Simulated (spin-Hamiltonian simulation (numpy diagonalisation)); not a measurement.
# Zero-field µSR signal of a muon near ¹⁹F

Without an applied field, a muon's spin precesses in the fields of nearby nuclear moments. The curve is computed for a muon at rest with two ¹⁹F nuclei on opposite sides at 1.26 and 1.67 Å, averaged over a powder.

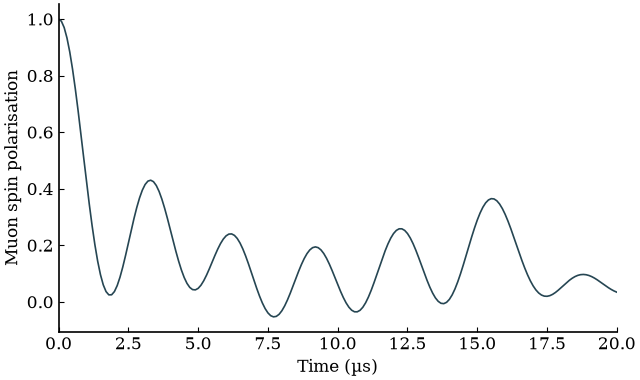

The polarisation first falls to 0.02 at 1.8 µs. Several frequencies overlap in the signal; the strongest parts are near 0.32 and 0.06 MHz. They scale with the dipolar frequency (μ₀/4π) h γ_μ γ_n / r³, 0.180 MHz for the nearest ¹⁹F nucleus, and so with 1/r³: the signal measures the distance to them. For this arrangement of nuclei a share of 0.26 doesn't oscillate. The whole curve is multiplied by a slow Gaussian damping (0.09 µs⁻¹) that stands for all other nuclei, so it tends to zero at long times.
